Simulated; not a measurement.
# Te on the Pd(111) surface

Te atoms on one face of a Pd(111) slab of four planes, one for every nine atoms of the outermost plane. The atoms were relaxed with LDA. Deeper planes are drawn paler.

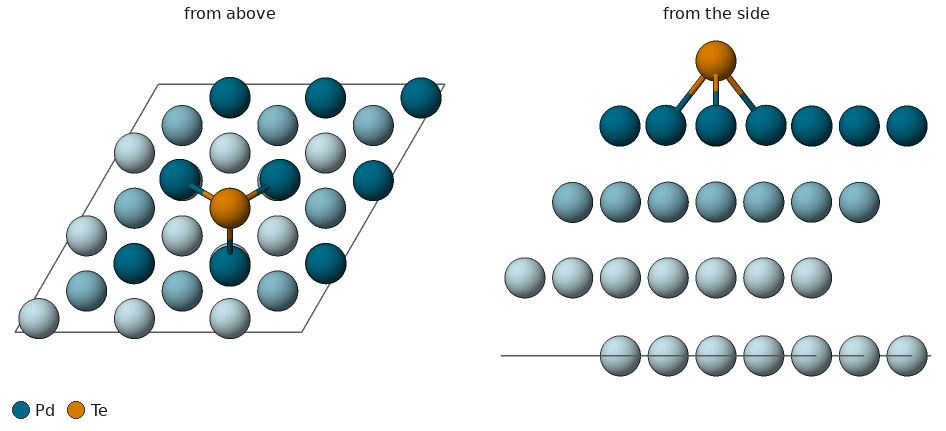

Each Te sits in a hollow between three atoms, 1.87 Å above the outermost plane of Pd, with Te–Pd distances of 2.49 Å. An atom of the second plane lies straight below, which makes it the hcp hollow. Whether another site would be lower in energy isn't told by this run.

Run time: 19 min on 4 threads of Arm Neoverse V1, shared host (relaxation of atoms, LDA, TePd36, 37 atoms, k-mesh 4×4×1, cutoff 420 eV).
